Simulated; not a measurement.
# Zn3CdO: from a guess to a relaxed structure, part 3 of 3

Aim: relax a trial structure of Zn3CdO and see where it ends.

DFT PBE, scalar-relativistic, plane waves, PAW. The steps go on from the part before.

## 6. Final relaxation

The end of the coarse run is made exact in the group found at a tolerance of 0.06 Å and reduced to its primitive cell.

File input.yaml:

```yaml
crystal:
  lattice:
    - [2.4821257935, -5.0349431581, 0.0]
    - [2.4821257935, 5.0349431581, 0.0]
    - [0.0, 0.0, 3.743298668]
  atoms:
    - { symbol: Zn, position: [0.0, 0.5, 0.5] }
    - { symbol: Zn, position: [0.5, 0.0, 0.5] }
    - { symbol: Zn, position: [0.5, 0.5, 0.5] }
    - { symbol: Cd, position: [0.0, 0.0, 0.0] }
    - { symbol: O, position: [0.5, 0.5, 0.0] }
basis:
  ecutwfc: 420
kpoints:
  mp_grid: { grid: [8, 8, 10] }
hamiltonian:
  xc: pbe
scf:
  occupations: { method: gaussian, width: 0.1 }
output:
  forces: true
  stress: true
  eigenvalues: true
  write_density: true
  write_potential: true
  elf: true
  volumetric_format: npy
relax:
  adjacent_minimum: "off"
  f_tol: 0.01
  max_steps: 80
  cell: { stress_tol: 0.05 }
```

Started as:

```bash
dft run input.yaml --threads 1 --pin off --max-ram 2560MiB --backend cpu --events-out ev --progress --plain --runs-dir out
```

Standard output:

```text
Warning: RAYON_NUM_THREADS=1 ignored (pool sized by the plan → 1); use --threads N
[... 10 set-up lines as earlier in the session ...]
Crystal: 5 atoms, lattice volume = 93.563 Å³
Basis set: ecut = 420 eV, 1857 PW (Γ), exchange–correlation on 80×80×54 points (8 copies of the dense FFT grid, shifted against one another)
Bands: 38, of which v1, the nominal top of the filled ones, is band 31 counted from 1 (30 counted from 0)
[... 1 set-up line as earlier in the session ...]
Space group: Cmmm (ITA 65), of the structure as read, at distance tolerance 4.5e-5 Å
k-points: 126 of 640
[... 10 set-up lines as earlier in the session ...]
SCF iter   1: F=—  HF=-18776.876128 eV  |F-HF|=—  |Δ(HF+E_count)|=         —  Δρ=5.42e-3  dr2=3.45e-2  ethr=1.77e-3  ⟨swp⟩=6.9  Hψ=18759  notcnv=0  defer=8
preconditioner: auto → Kerker (q_TF=auto, 2.547 Å⁻¹)  [metal: Δε(μ)=0.011 eV  Ē_g=10.860 eV  σ=0.100 eV  W_gap=0.06  n_scr=28 (ndim 8)  ℏωp=28.2 eV  f_vac=0.010  D(μ)=1.88/eV (n_scr^D=8)]
SCF iter   2: F=—  HF=-18776.873318 eV  |F-HF|=—  |Δ(HF+E_count)|=   2.81e-3  Δρ=2.40e-3  dr2=9.32e-3  ethr=5.57e-5  ⟨swp⟩=1.0  Hψ=5796  notcnv=0  defer=14
SCF iter   3: F=—  HF=-18776.872276 eV  |F-HF|=—  |Δ(HF+E_count)|=   1.04e-3  Δρ=9.10e-4  dr2=1.16e-3  ethr=1.50e-5  ⟨swp⟩=2.3  Hψ=6168  notcnv=0  defer=14
SCF iter   4: F=—  HF=-18776.872020 eV  |F-HF|=—  |Δ(HF+E_count)|=   2.56e-4  Δρ=4.49e-4  dr2=3.00e-4  ethr=1.88e-6  ⟨swp⟩=2.0  Hψ=6856  notcnv=0  defer=14
SCF iter   5: F=—  HF=-18776.871954 eV  |F-HF|=—  |Δ(HF+E_count)|=   6.54e-5  Δρ=1.47e-4  dr2=2.37e-5  ethr=4.84e-7  ⟨swp⟩=2.0  Hψ=7965  notcnv=0  defer=14
SCF iter   6: F=—  HF=-18776.871893 eV  |F-HF|=—  |Δ(HF+E_count)|=   6.14e-5  Δρ=7.82e-5  dr2=5.23e-6  ethr=3.82e-8  ⟨swp⟩=2.0  Hψ=7957  notcnv=0  defer=14
SCF iter   7: F=—  HF=-18776.871892 eV  |F-HF|=—  |Δ(HF+E_count)|=   8.05e-7  Δρ=4.29e-5  dr2=1.40e-6  ethr=8.44e-9  ⟨swp⟩=2.0  Hψ=7717  notcnv=0  defer=14
SCF iter   8: F=—  HF=-18776.871892 eV  |F-HF|=—  |Δ(HF+E_count)|=   4.93e-8  Δρ=1.59e-5  dr2=2.78e-7  ethr=2.26e-9  ⟨swp⟩=2.0  Hψ=7314  notcnv=0  defer=14
SCF iter   9: F=-18776.871892 eV  HF=-18776.871892 eV  |F-HF|=1.76e-8  |Δ(HF+E_count)|=   9.45e-8  Δρ=6.20e-6  dr2=5.26e-8  ethr=1.61e-10  ⟨swp⟩=11.1  Hψ=32872  notcnv=0
SCF 1 converged in 9 iterations: F = -18776.871892 eV  dr2 = 5.26e-8
relax step   1: F+E_penalty+E_count = -18776.87189222 eV  Δ(F+E_penalty+E_count) = +0.000e0 eV  max|allowed force component| = 8.835e-30 eV/Å  Δτ_max = 0.0000 Å  P = +0.197 GPa  Ω = 93.563 Å³  (9 SCF iters, dr2 threshold 1.00e-7 eV, accepted)
Crystal: 5 atoms, lattice volume = 93.027 Å³
Basis set: ecut = 420 eV, 1849 PW (Γ), exchange–correlation on 80×80×54 points (8 copies of the dense FFT grid, shifted against one another)
Initial density: handed on by an earlier stage of this run
Initial wavefunctions: those handed on with the density
iter 1 solved again at ethr=1.48e-6 eV; its pass at ethr=3.10e-3 eV (dr2=9.16e-4 eV) is discarded
SCF iter   1: F=—  HF=-18776.879008 eV  |F-HF|=—  |Δ(HF+E_count)|=         —  Δρ=8.79e-4  dr2=7.31e-4  ethr=1.48e-6  ⟨swp⟩=2.0  Hψ=25296  notcnv=0
preconditioner: auto → Kerker (q_TF=auto, 2.550 Å⁻¹)  [metal: Δε(μ)=0.014 eV  Ē_g=10.884 eV  σ=0.100 eV  W_gap=0.08  n_scr=28 (ndim 8)  ℏωp=28.3 eV  f_vac=0.007  D(μ)=1.87/eV (n_scr^D=8)]
SCF iter   2: F=—  HF=-18776.878909 eV  |F-HF|=—  |Δ(HF+E_count)|=   9.95e-5  Δρ=4.25e-4  dr2=2.10e-4  ethr=1.18e-6  ⟨swp⟩=1.5  Hψ=4890  notcnv=0
SCF iter   3: F=—  HF=-18776.878819 eV  |F-HF|=—  |Δ(HF+E_count)|=   8.99e-5  Δρ=1.55e-4  dr2=2.63e-5  ethr=3.38e-7  ⟨swp⟩=2.1  Hψ=8166  notcnv=0
SCF iter   4: F=—  HF=-18776.878811 eV  |F-HF|=—  |Δ(HF+E_count)|=   7.77e-6  Δρ=7.48e-5  dr2=7.87e-6  ethr=4.25e-8  ⟨swp⟩=2.0  Hψ=7231  notcnv=0
SCF iter   5: F=—  HF=-18776.878809 eV  |F-HF|=—  |Δ(HF+E_count)|=   1.56e-6  Δρ=2.20e-5  dr2=1.17e-6  ethr=1.27e-8  ⟨swp⟩=2.0  Hψ=6922  notcnv=0
SCF iter   6: F=-18776.878809 eV  HF=-18776.878809 eV  |F-HF|=3.06e-7  |Δ(HF+E_count)|=   6.79e-8  Δρ=1.64e-5  dr2=2.20e-7  ethr=8.06e-10  ⟨swp⟩=9.9  Hψ=36228  notcnv=0
SCF 2 converged in 6 iterations: F = -18776.878809 eV  dr2 = 2.20e-7
relax step   2: F+E_penalty+E_count = -18776.87880909 eV  Δ(F+E_penalty+E_count) = -6.917e-3 eV  max|allowed force component| = 4.165e-29 eV/Å  Δτ_max = 0.0000 Å  P = +0.168 GPa  Ω = 93.027 Å³  energy of the carried Pulay correction = +7.607e-4 eV  (6 SCF iters, dr2 threshold 5.00e-7 eV, accepted)
Crystal: 5 atoms, lattice volume = 92.116 Å³
Basis set: ecut = 420 eV, 1813 PW (Γ), exchange–correlation on 80×80×54 points (8 copies of the dense FFT grid, shifted against one another)
iter 1 solved again at ethr=6.54e-6 eV; its pass at ethr=3.10e-3 eV (dr2=4.06e-3 eV) is discarded
SCF iter   1: F=—  HF=-18776.885232 eV  |F-HF|=—  |Δ(HF+E_count)|=         —  Δρ=2.06e-3  dr2=4.11e-3  ethr=6.54e-6  ⟨swp⟩=2.0  Hψ=26625  notcnv=0
preconditioner: auto → Kerker (q_TF=auto, 2.554 Å⁻¹)  [metal: Δε(μ)=0.018 eV  Ē_g=10.913 eV  σ=0.100 eV  W_gap=0.10  n_scr=26 (ndim 8)  ℏωp=28.4 eV  f_vac=0.007  D(μ)=1.77/eV (n_scr^D=8)]
SCF iter   2: F=—  HF=-18776.884641 eV  |F-HF|=—  |Δ(HF+E_count)|=   5.91e-4  Δρ=9.77e-4  dr2=1.12e-3  ethr=6.54e-6  ⟨swp⟩=1.8  Hψ=4995  notcnv=0
SCF iter   3: F=—  HF=-18776.884480 eV  |F-HF|=—  |Δ(HF+E_count)|=   1.62e-4  Δρ=3.10e-4  dr2=1.03e-4  ethr=1.81e-6  ⟨swp⟩=2.0  Hψ=8179  notcnv=0
SCF iter   4: F=—  HF=-18776.884403 eV  |F-HF|=—  |Δ(HF+E_count)|=   7.69e-5  Δρ=1.80e-4  dr2=3.58e-5  ethr=1.66e-7  ⟨swp⟩=2.0  Hψ=7227  notcnv=0
SCF iter   5: F=—  HF=-18776.884393 eV  |F-HF|=—  |Δ(HF+E_count)|=   9.44e-6  Δρ=6.84e-5  dr2=5.82e-6  ethr=5.77e-8  ⟨swp⟩=2.0  Hψ=7372  notcnv=0
SCF iter   6: F=—  HF=-18776.884393 eV  |F-HF|=—  |Δ(HF+E_count)|=   7.21e-7  Δρ=3.14e-5  dr2=1.26e-6  ethr=9.39e-9  ⟨swp⟩=2.0  Hψ=7945  notcnv=0
SCF iter   7: F=-18776.884392 eV  HF=-18776.884393 eV  |F-HF|=5.72e-7  |Δ(HF+E_count)|=   9.15e-9  Δρ=2.26e-5  dr2=3.90e-7  ethr=8.06e-10  ⟨swp⟩=11.8  Hψ=47122  notcnv=0
SCF 3 converged in 7 iterations: F = -18776.884392 eV  dr2 = 3.90e-7
relax step   3: F+E_penalty+E_count = -18776.88439200 eV  Δ(F+E_penalty+E_count) = -5.583e-3 eV  max|allowed force component| = 4.544e-29 eV/Å  Δτ_max = 0.0000 Å  P = +0.126 GPa  Ω = 92.116 Å³  energy of the carried Pulay correction = +2.092e-3 eV  (7 SCF iters, dr2 threshold 5.00e-7 eV, accepted)
[... 11 lines left out ...]
relax step   4: F+E_penalty+E_count = -18776.88459750 eV  Δ(F+E_penalty+E_count) = -2.055e-4 eV  max|allowed force component| = 7.573e-30 eV/Å  Δτ_max = 0.0000 Å  P = -0.132 GPa  Ω = 92.468 Å³  energy of the carried Pulay correction = +1.688e-3 eV  (6 SCF iters, dr2 threshold 4.12e-7 eV, accepted)
[... 11 lines left out ...]
relax step   5: F+E_penalty+E_count = -18776.88513388 eV  Δ(F+E_penalty+E_count) = -5.364e-4 eV  max|allowed force component| = 1.928e-28 eV/Å  Δτ_max = 0.0000 Å  P = +0.032 GPa  Ω = 92.156 Å³  energy of the carried Pulay correction = +2.095e-3 eV  (6 SCF iters, dr2 threshold 1.17e-7 eV, accepted)
[... 13 lines left out ...]
relax step   6: F+E_penalty+E_count = -18776.88368195 eV  Δ(F+E_penalty+E_count) = +1.452e-3 eV  max|allowed force component| = 2.061e-28 eV/Å  Δτ_max = 0.0000 Å  P = +0.015 GPa  Ω = 92.156 Å³  stress off target by 5.10e-2 GPa  SCF on the basis re-selected at this cell (its energy is not comparable with the rows above)  (9 SCF iters)
[... 12 lines left out ...]
relax step   7: F+E_penalty+E_count = -18776.88379729 eV  Δ(F+E_penalty+E_count) = -1.153e-4 eV  max|allowed force component| = 2.019e-29 eV/Å  Δτ_max = 0.0000 Å  P = +0.002 GPa  Ω = 92.100 Å³  energy of the carried Pulay correction = +8.722e-5 eV  (7 SCF iters, dr2 threshold 6.49e-9 eV, accepted)
iter 1 solved again at ethr=7.44e-8 eV; its pass at ethr=3.10e-3 eV (dr2=4.61e-5 eV) is discarded
SCF iter   1: F=—  HF=-18776.883665 eV  |F-HF|=—  |Δ(HF+E_count)|=         —  Δρ=9.44e-5  dr2=1.92e-7  ethr=7.44e-8  ⟨swp⟩=3.0  Hψ=32277  notcnv=0
preconditioner: auto → Kerker (q_TF=auto, 2.554 Å⁻¹)  [metal: Δε(μ)=0.027 eV  Ē_g=10.916 eV  σ=0.100 eV  W_gap=0.15  n_scr=26 (ndim 8)  ℏωp=28.4 eV  f_vac=0.009  D(μ)=1.76/eV (n_scr^D=8)]
SCF iter   2: F=—  HF=-18776.883700 eV  |F-HF|=—  |Δ(HF+E_count)|=   3.48e-5  Δρ=4.80e-5  dr2=5.21e-8  ethr=3.09e-10  ⟨swp⟩=2.1  Hψ=8397  notcnv=0
SCF iter   3: F=—  HF=-18776.883725 eV  |F-HF|=—  |Δ(HF+E_count)|=   2.45e-5  Δρ=7.88e-6  dr2=3.45e-9  ethr=8.40e-11  ⟨swp⟩=2.0  Hψ=7121  notcnv=0
SCF iter   4: F=—  HF=-18776.883725 eV  |F-HF|=—  |Δ(HF+E_count)|=   6.29e-7  Δρ=1.18e-6  dr2=6.66e-10  ethr=5.57e-12  ⟨swp⟩=2.0  Hψ=7822  notcnv=0
SCF iter   5: F=—  HF=-18776.883725 eV  |F-HF|=—  |Δ(HF+E_count)|=   4.45e-9  Δρ=5.49e-7  dr2=2.08e-10  ethr=1.07e-12  ⟨swp⟩=2.0  Hψ=7486  notcnv=0
SCF iter   6: F=-18776.883725 eV  HF=-18776.883725 eV  |F-HF|=7.28e-12  |Δ(HF+E_count)|=  7.28e-11  Δρ=1.29e-7  dr2=3.00e-11  ethr=1.00e-12  ⟨swp⟩=4.8  Hψ=22426  notcnv=0
SCF 8 converged in 6 iterations: F = -18776.883725 eV  dr2 = 3.00e-11
relax step   8: F+E_penalty+E_count = -18776.88372518 eV  Δ(F+E_penalty+E_count) = +7.211e-5 eV  max|allowed force component| = 2.019e-29 eV/Å  Δτ_max = 0.0000 Å  P = +0.001 GPa  Ω = 92.100 Å³  stress off target by 3.67e-3 GPa  SCF on the basis re-selected at this cell (its energy is not comparable with the rows above)  (6 SCF iters)
basis re-selected at this cell: Δ(F+E_penalty+E_count) = +7.211e-5 eV, ΔP = -0.001 GPa vs the last step (what re-selecting the basis moved, of the pressure what is left beyond the Pulay correction that the steps carried, after the strain that the cell walked since its last selection, with what the two solves' SCF thresholds leave and, on support functions, any second-order correction that the steps lacked; it is no measure of the basis error at this ecutwfc). This SCF's stress stands 3.67e-3 GPa from its target on what of the cell is left free (relax.cell.stress_tol is 5.00e-2 GPa) and its largest allowed force component is 2.02e-29 eV/Å (relax.f_tol is 1.00e-2 eV/Å): within both
SCF converged after 6 iterations
Free energy (F): -18776.883725 eV
Harris-Foulkes:  -18776.883725 eV  (|F-HF|=7.28e-12)
Internal energy: -18776.874948 eV  (E = F + TS)
E sigma→0 (E₀):  -18776.879336 eV
Entropy (-TS):   -0.008778 eV (-1.756 meV/atom)
Fermi energy:    8.699802 eV
--- Per-component energies (eV) ---
  E_band       = -432.920156
  E_kinetic    = 1068.421586
  E_local      = -9039.867720  (includes V_loc(G=0)·N_el)
  E_nonlocal   = 1916.749046
  E_hartree    = 3922.732043
  E_xc         = -660.046755
  E_vxc        = -468.576507  (∫ρ·V_xc dr)
  E_paw        = -9717.824819  (= ΣΔE_a)
  E_vpaw       = -1755.111681  (= ΣTr[D̂ρ^β])
  E_aug_tail   = 0.001269  (compensation charges beyond the density's cutoff)
  E_ewald      = -6267.039597
  E_smearing   = -0.008778  (= −TS)
  E_closure    = -0.000000  (closes the sum)
  Σ components = -18776.883725   (vs F -18776.883725, Δ=0.00e0)
--- Forces (eV/Å), atoms counted from 1 ---
  atom   1  Zn     0.00000000     0.00000000     0.00000000
  atom   2  Zn     0.00000000    -0.00000000     0.00000000
  atom   3  Zn    -0.00000000     0.00000000     0.00000000
  atom   4  Cd     0.00000000     0.00000000     0.00000000
  atom   5  O     -0.00000000     0.00000000     0.00000000
  max |Σ_I F_I| component: 2.52e-29 eV/Å
--- Stress (GPa, compression-positive) ---
       -0.002683       0.000000       0.000000
        0.000000       0.003674       0.000000
        0.000000       0.000000       0.001827
  P = ⅓ Tr σ = 0.0009 GPa (0.009 kbar)
--- Band table (eV; the first three rows and the last of 126) ---
  k-point 0: bands = ["-93.9544", "-55.0469", "-55.0407", "-54.9629", "-10.0952", "-0.0709", "0.0849", "0.0980", "0.1016", "0.1170", "0.4821", "0.8949", "1.0941", "1.0955", "1.1864", "1.4299", "1.5125", "1.5409", "1.6834", "1.6857", "1.7008", "1.7598", "1.8975", "1.9086", "2.1292", "2.9612", "3.5217", "4.0058", "4.5399", "7.9990", "8.4443", "9.4766", "9.6447", "10.6543", "11.0496", "12.2071", "16.1957", "17.7050"]
  k-point 1: bands = ["-93.9544", "-55.0469", "-55.0408", "-54.9629", "-10.0641", "-0.0417", "0.0797", "0.0934", "0.1053", "0.1359", "0.4856", "0.8939", "1.0912", "1.0965", "1.1659", "1.4019", "1.4843", "1.5195", "1.6822", "1.6853", "1.6929", "1.7462", "1.8958", "1.9087", "2.1303", "2.3264", "4.0752", "4.1358", "4.6616", "8.1220", "8.4461", "9.4146", "9.7191", "10.6658", "11.0468", "11.8773", "16.8822", "16.8876"]
  k-point 2: bands = ["-93.9543", "-55.0469", "-55.0411", "-54.9629", "-9.9806", "0.0287", "0.0663", "0.0717", "0.1246", "0.1885", "0.4937", "0.8884", "1.0349", "1.0833", "1.1081", "1.3337", "1.3379", "1.3468", "1.6256", "1.6595", "1.7115", "1.7164", "1.8829", "1.8925", "1.9094", "2.1334", "4.4590", "4.6638", "4.9899", "8.3033", "8.4711", "9.2309", "9.9414", "10.2478", "11.0274", "12.1458", "15.3945", "15.5035"]
  k-point 125: bands = ["-93.9543", "-55.0468", "-55.0418", "-54.9629", "-9.7436", "-0.1183", "-0.1130", "0.0017", "0.1620", "0.1623", "0.4083", "0.7008", "1.0659", "1.1423", "1.1889", "1.1952", "1.3525", "1.3598", "1.4182", "1.4965", "1.5819", "1.6055", "1.8721", "1.8859", "2.0414", "2.5875", "4.1842", "5.2092", "5.4449", "7.7208", "8.0076", "8.4640", "9.5123", "10.1147", "12.7863", "15.1376", "15.6137", "15.7540"]
--- Relaxed structure (6 steps of the walk, 6 accepted, 2 SCFs on fresh bases) ---
  F+E_penalty+E_count = -18776.88372518 eV   max|allowed force component| = 2.019e-29 eV/Å   (the final SCF, on the basis selected at the relaxed cell)
  cell:  # Å, volume = 92.0997 Å³
    - [2.4912203830513193, -4.8744772833585435, 0.0]
    - [2.4912203830513193, 4.8744772833585435, 0.0]
    - [0.0, 0.0, 3.792173940213715]
  atoms:
    - { symbol: Zn, position: [2.7755575615628914e-17, 0.5, 0.49999999999999994] }
    - { symbol: Zn, position: [0.5, 2.7755575615628914e-17, 0.49999999999999994] }
    - { symbol: Zn, position: [0.5, 0.5, 0.49999999999999994] }
    - { symbol: Cd, position: [-2.1569812863126054e-35, -2.1166381449019e-35, 0.0] }
    - { symbol: O, position: [0.5, 0.5, 0.0] }
```

Wall time 3.4 min (1 thread of Intel Xeon at 2.70GHz, shared host); peak memory 0.64 GiB.

The steps of the relaxation:

```csv
step,E - E(step 1) (eV/cell),largest force component (eV/Å),pressure (GPa),volume (Å³)
1,0.0000,0.0000,0.20,93.56
2,-0.0069,0.0000,0.17,93.03
3,-0.0125,0.0000,0.13,92.12
4,-0.0127,0.0000,-0.13,92.47
5,-0.0132,0.0000,0.03,92.16
6,-0.0118,0.0000,0.02,92.16
7,-0.0119,0.0000,0.00,92.10
8,-0.0118,0.0000,0.00,92.10
```

Step 1 is the start. Steps 6, 8 each repeat the geometry before them on a plane-wave basis chosen anew, so the energy can jump there without any move.

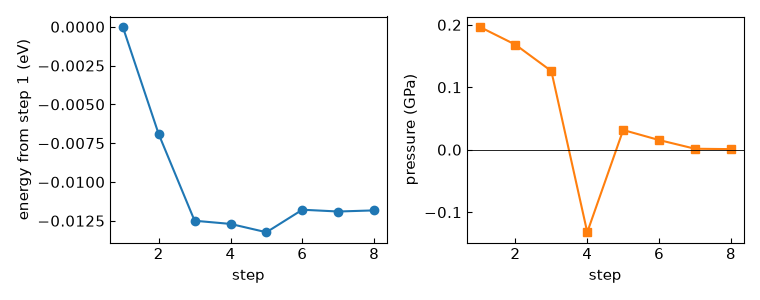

Energy and pressure along the relaxation.

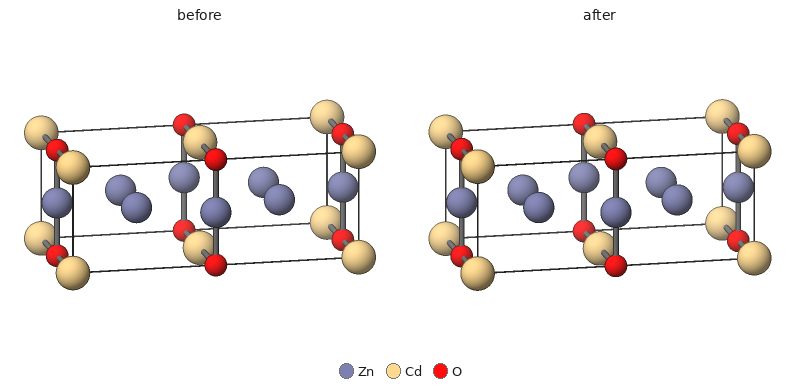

Before and after, at one scale.

Lengths and angles in the start's conventional setting:

|  | before | after | change |
| --- | --- | --- | --- |
| a (Å) | 4.964 | 4.982 | +0.4 % |
| b (Å) | 10.070 | 9.749 | -3.2 % |
| c (Å) | 3.743 | 3.792 | +1.3 % |
| volume (Å³/atom) | 18.71 | 18.42 | -1.6 % |
| shortest distance (Å) | 1.872 | 1.896 | +1.3 % |
| space group (0.01 Å) | Cmmm | Cmmm | same |

Forces and stress were held to the start's 8 operations: a distortion of lower symmetry was not tested.

The maps below are laid out on this run's own conventional cell (a, b, c = 4.982, 9.749, 3.792 Å).

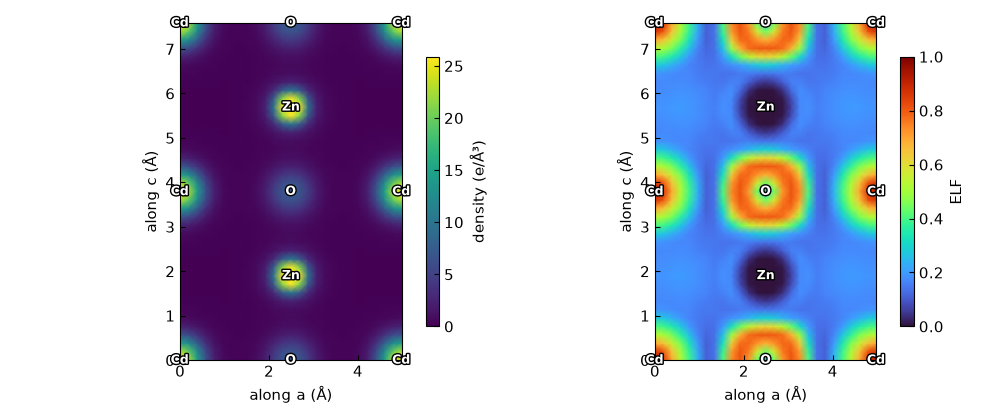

Density (left) and ELF (right) in a lattice plane of the grid's cell (edges 4.98 and 3.79 Å, at 0.000 of the third edge), which holds Zn and Cd and O. Only atoms in the plane are labelled; the density scale stops at 25.88 e/Å³. Both are smooth fields of the valence electrons: close to the nuclei they are not physical.

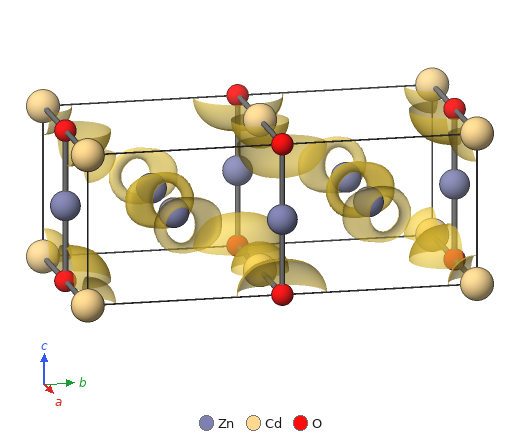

Surface of ELF = 0.44, drawn in one cell.

Outside the cores ELF peaks at 0.86 in the shell around O, 0.6 Å from O; 0.50 between the atoms, 1.4 Å from Zn.

## 7. Changed: ecutrho_ratio 12

File input.yaml:

```yaml
crystal:
  lattice:
    - [2.4912203831, -4.8744772834, 0.0]
    - [2.4912203831, 4.8744772834, 0.0]
    - [0.0, 0.0, 3.7921739402]
  atoms:
    - { symbol: Zn, position: [0.0, 0.5, 0.5] }
    - { symbol: Zn, position: [0.5, 0.0, 0.5] }
    - { symbol: Zn, position: [0.5, 0.5, 0.5] }
    - { symbol: Cd, position: [0.0, 0.0, 0.0] }
    - { symbol: O, position: [0.5, 0.5, 0.0] }
basis:
  ecutwfc: 420
  ecutrho_ratio: 12
kpoints:
  mp_grid: { grid: [8, 8, 10] }
hamiltonian:
  xc: pbe
scf:
  occupations: { method: gaussian, width: 0.1 }
output:
  forces: true
  eigenvalues: true
  stress: true
```

Started as:

```bash
dft run input.yaml --threads 1 --pin off --max-ram 2560MiB --backend cpu --events-out ev --progress --plain --runs-dir out
```

Standard output, shortened:

```text
Warning: RAYON_NUM_THREADS=1 ignored (pool sized by the plan → 1); use --threads N
[...]
[... 5 set-up lines as earlier in the session ...]
[...]
Crystal: 5 atoms, lattice volume = 92.100 Å³
[...]
  atom   2  Zn     0.00000000     0.00000000     0.00000000
  atom   3  Zn     0.00000000     0.00000000     0.00000000
  atom   4  Cd     0.00000000     0.00000000     0.00000000
  atom   5  O     -0.00000000     0.00000000     0.00000000
[...]
--- Stress (GPa, compression-positive) ---
       -0.002416       0.000000       0.000000
        0.000000       0.003671       0.000000
        0.000000       0.000000       0.001948
  P = ⅓ Tr σ = 0.0011 GPa (0.011 kbar)
--- Band table (eV; the first three rows and the last of 126) ---
[...]
```

Run time: 23 s. Hardware: 1 thread of Intel Xeon at 2.70GHz, shared host; peak memory 0.77 GiB.

```csv
run,ending,energy change,pressure (GPa),gap (eV),force (eV/Å),cycles,time
step 6,converged,0,0.0,0.00,0.00,-,3.4 min
variant,converged,0.0 meV/atom,0.0,0.00,0.00,8,23 s
```

Changing the numerical grids leaves the energy as it was (0.0 meV/atom).

## 8. Results

This closing draws on all 3 parts. Changes of volume or cell count from the first structure of part 1.

| quantity | value |
| --- | --- |
| symmetry at the end (tolerance 0.05 Å) | space group Cmmm (No. 65) |
| conventional cell | a = 4.982 Å, b = 9.749 Å, c = 3.792 Å, α = 90.00°, β = 90.00°, γ = 90.00° |
| volume | 18.42 Å³/atom |
| energy over the elements (uncorrected; H, N, O, F and Cl as molecules) | -0.07 eV/atom |
| gap on the mesh | none (metal) |

**Reading.** The space group Cmmm (No. 65) is kept, and the volume per atom grows by 6.3 % from the first guess. It lies below the elements, which doesn't yet make it stable: competing phases were not computed in this session. No finished test with a distortion of lower symmetry is shown, so the end may be a saddle point. A spin-polarised run here lost its starting moments, which speaks against magnetism, though one start doesn't rule it out. Other magnetic orders were not searched.
